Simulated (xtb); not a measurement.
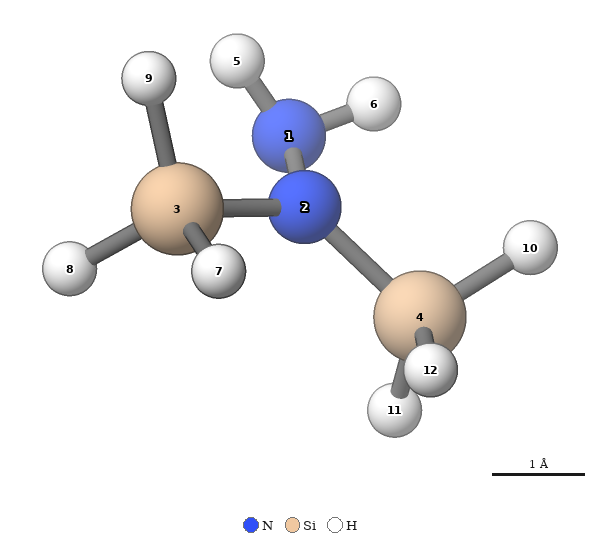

**Figure 1.** The input geometry (ball-and-stick view, seen at a tilt; atoms are numbered from 1 in the order of the input). Bond lengths as drawn: H–N 1.02 Å, H–Si 1.46 to 1.47 Å, N–N 1.45 Å and N–Si 1.74 Å.

# Si₂N₂H₈ (charge +1): molecular dynamics (part 1 of 2)

System: Si₂N₂H₈, charge +1, multiplicity 2.
Method: GFN1-xTB, ALPB solvent thf (xtb 6.7.1).

The geometry comes from this level: GFN2-xTB.

### The input (geo.gen)
```
12 C
 N Si H
   1  1     -1.18446000      0.95837000     -0.49419000
   2  1     -0.04663000      0.19037000     -0.02346000
   3  2     -0.20800000     -0.43679000      1.58758000
   4  2      0.93015000     -0.44227000     -1.31604000
   5  3     -1.54250000      1.48231000      0.30261000
   6  3     -0.82308000      1.64393000     -1.15750000
   7  3      1.09221000     -1.01261000      1.90417000
   8  3     -1.28937000     -1.41569000      1.72838000
   9  3     -0.52062000      0.73929000      2.41419000
  10  3      1.30826000      0.73532000     -2.11086000
  11  3      0.20545000     -1.38487000     -2.17173000
  12  3      2.07859000     -1.05736000     -0.66316000
```

### File detailed.inp
```
$md
   temp=200
   time=0.3
   step=4
   dump=32
   hmass=4
   shake=2
$end
```

Run as:
```bash
xtb geo.gen -c 1 -u 1 --md --gfn 1 --input detailed.inp --alpb thf > xtb.out
```

### Log
```
* xtb version 6.7.1
   ID    Z sym.   atoms
    1    7 N      1, 2
    2   14 Si     3, 4
    3    1 H      5-12

           -------------------------------------------------
          |                Calculation Setup                |
           -------------------------------------------------

          program call               : xtb geo.gen -c 1 -u 1 --md --gfn 1 --input detailed.inp --alpb thf
          coordinate file            : geo.gen
          omp threads                :                     1

           -------------------------------------------------
          |                 G F N 1 - x T B                 |
           -------------------------------------------------

      * Hamiltonian:
        H0-scaling (s, p, d)           1.850000    2.250000    2.000000
        zeta-weighting                 0.000000
      * Dispersion:
        s8                             2.400000
        a1                             0.630000
        a2                             5.000000
        s9                             0.000000
      * Repulsion:
        kExp                           1.500000
        rExp                           1.000000
      * Coulomb:
        alpha                          2.000000
        third order                    atomic
        anisotropic                    false
      * Halogen bond correction:
        rad-scale                      1.300000
        damping                        0.440000

      * Solvation model:               ALPB
        Solvent                        thf
        Parameter file                 internal GFN1-xTB/ALPB
        Dielectric constant                7.6000E+00
        Reference state                gsolv [1 M gas/solution]
        Free energy shift                  6.2343E-03 Eh       3.9121E+00 kcal/mol
        Temperature                        2.0000E+02 K
        Density                            8.8300E-01 kg/L
        Solvent mass                       7.2106E+01 g/mol
        Interaction kernel             P16
        Born radius scaling (c1)           1.7918E+00
        Born radii integrator          GBOBC
        Born offset                        0.0000E+00 a0       0.0000E+00 AA
        H-bond correction              true
        Ion screening                  false
        Surface tension                    1.0000E-05 Eh       1.5569E+01 dyn/cm
        Grid points                               230 per atom

          ...................................................
          :                      SETUP                      :
          :.................................................:
          :  # basis functions                  44          :
          :  # atomic orbitals                  42          :
          :  # shells                           26          :
          :  # electrons                        25          :
          :  # halogen bonds                     0          :
          :  max. iterations                   250          :
          :  Hamiltonian                  GFN1-xTB          :
          :  restarted?                      false          :
          :  GBSA solvation                   true          :
          :  PC potential                    false          :
          :  electronic temp.          300.0000000     K    :
          :  accuracy                    1.0000000          :
          :  -> integral cutoff          0.2500000E+02      :
          :  -> integral neglect         0.1000000E-07      :
          :  -> SCF convergence          0.1000000E-05 Eh   :
          :  -> wf. convergence          0.2000000E-04 e    :
          :  Broyden damping             0.4000000          :
          :  net charge                          1          :
          :  unpaired electrons                  1          :
          ...................................................

 iter      E             dE          RMSdq      gap      omega  full diag
   1    -14.0853296 -0.140853E+02  0.552E+00    5.02       0.0  T
   2    -14.1397200 -0.543904E-01  0.306E+00    6.04       1.0  T
   3    -14.1416932 -0.197326E-02  0.104E+00    5.79       1.0  T
   4    -14.1441667 -0.247351E-02  0.400E-01    5.95       1.0  T
   5    -14.1446857 -0.518982E-03  0.140E-01    5.87       1.0  T
   6    -14.1448378 -0.152075E-03  0.833E-02    5.93       1.0  T
   7    -14.1449166 -0.788377E-04  0.198E-02    5.91       1.5  T
   8    -14.1449201 -0.343805E-05  0.598E-04    5.91      48.2  T
   9    -14.1449201 -0.297615E-08  0.259E-04    5.91     111.3  T
  10    -14.1449201 -0.227340E-09  0.633E-05    5.91     456.0  T
  11    -14.1449201 -0.294396E-10  0.248E-05    5.91    1163.7  T

   *** convergence criteria satisfied after 11 iterations ***

         #    Occupation            Energy/Eh            Energy/eV
      -------------------------------------------------------------
         1        2.0000           -0.8767973             -23.8589
       ...           ...                  ...                  ...
         7        2.0000           -0.5849304             -15.9168
         8        2.0000           -0.5337589             -14.5243
         9        2.0000           -0.5184603             -14.1080
        10        2.0000           -0.5125597             -13.9475
        11        2.0000           -0.5109062             -13.9025
        12        2.0000           -0.5070690             -13.7981
        13        1.0000           -0.4816576             -13.1066 (HOMO)
        14                         -0.2645030              -7.1975 (LUMO)
        15                         -0.2529252              -6.8824
        16                         -0.2515236              -6.8443
        17                         -0.2252516              -6.1294
        18                         -0.2227254              -6.0607
       ...                                ...                  ...
        42                          1.5511708              42.2095
      -------------------------------------------------------------
                  HL-Gap            0.2171546 Eh            5.9091 eV
             Fermi-level           -0.4337169 Eh          -11.8020 eV

 SCC (total)                   0 d,  0 h,  0 min,  0.016 sec
 SCC setup                      ...        0 min,  0.000 sec (  2.223%)
 Dispersion                     ...        0 min,  0.000 sec (  0.293%)
 classical contributions        ...        0 min,  0.000 sec (  0.150%)
 integral evaluation            ...        0 min,  0.004 sec ( 23.078%)
 iterations                     ...        0 min,  0.005 sec ( 28.568%)
 molecular gradient             ...        0 min,  0.007 sec ( 44.377%)
 printout                       ...        0 min,  0.000 sec (  1.186%)

         :::::::::::::::::::::::::::::::::::::::::::::::::::::
         ::                     SUMMARY                     ::
         :::::::::::::::::::::::::::::::::::::::::::::::::::::
         :: total energy             -14.030364256397 Eh    ::
         :: total w/o Gsasa/hb       -14.023184546056 Eh    ::
         :: gradient norm              0.088015678439 Eh/a0 ::
         :: HOMO-LUMO gap              5.909077630865 eV    ::
         ::.................................................::
         :: SCC energy               -14.144920063371 Eh    ::
         :: -> electrostatic           0.099477772969 Eh    ::
         :: -> Gsolv                  -0.073895516183 Eh    ::
         ::    -> Gelec               -0.066715805842 Eh    ::
         ::    -> Gsasa               -0.006644013354 Eh    ::
         ::    -> Ghb                 -0.006769984406 Eh    ::
         ::    -> Gshift               0.006234287418 Eh    ::
         :: repulsion energy           0.118878639631 Eh    ::
         :: dispersion energy         -0.004322832657 Eh    ::
         :: halogen bond corr.         0.000000000000 Eh    ::
         :: add. restraining           0.000000000000 Eh    ::
         :: total charge               1.000000000001 e     ::
         :::::::::::::::::::::::::::::::::::::::::::::::::::::

           -------------------------------------------------
          |                Property Printout                |
           -------------------------------------------------

    * Orbital Energies and Occupations

         #    Occupation            Energy/Eh            Energy/eV
      -------------------------------------------------------------
         1        2.0000           -0.8767973             -23.8589
         2        2.0000           -0.7981668             -21.7192
         3        2.0000           -0.7010517             -19.0766
         4        2.0000           -0.6712652             -18.2661
         5        2.0000           -0.6359453             -17.3050
         6        2.0000           -0.6152961             -16.7431
         7        2.0000           -0.5849304             -15.9168
         8        2.0000           -0.5337589             -14.5243
         9        2.0000           -0.5184603             -14.1080
        10        2.0000           -0.5125597             -13.9475
        11        2.0000           -0.5109062             -13.9025
        12        2.0000           -0.5070690             -13.7981
        13        1.0000           -0.4816576             -13.1066 (HOMO)
        14                         -0.2645030              -7.1975 (LUMO)
        15                         -0.2529252              -6.8824
        16                         -0.2515236              -6.8443
        17                         -0.2252516              -6.1294
        18                         -0.2227254              -6.0607
        19                         -0.2036830              -5.5425
        20                         -0.1973894              -5.3712
        21                         -0.1439758              -3.9178
        22                         -0.1307718              -3.5585
        23                         -0.1128711              -3.0714
        24                         -0.1019547              -2.7743
       ...                                ...                  ...
        42                          1.5511708              42.2095
      -------------------------------------------------------------
                  HL-Gap            0.2171546 Eh            5.9091 eV
             Fermi-level           -0.4337169 Eh          -11.8020 eV
```

The xtb run behind this (12 atoms in its input) needed 1.2 s of wall time on one thread of Intel Xeon Platinum 8259CL (Skylake/Cascade Lake). The host was shared, so the time is rough.
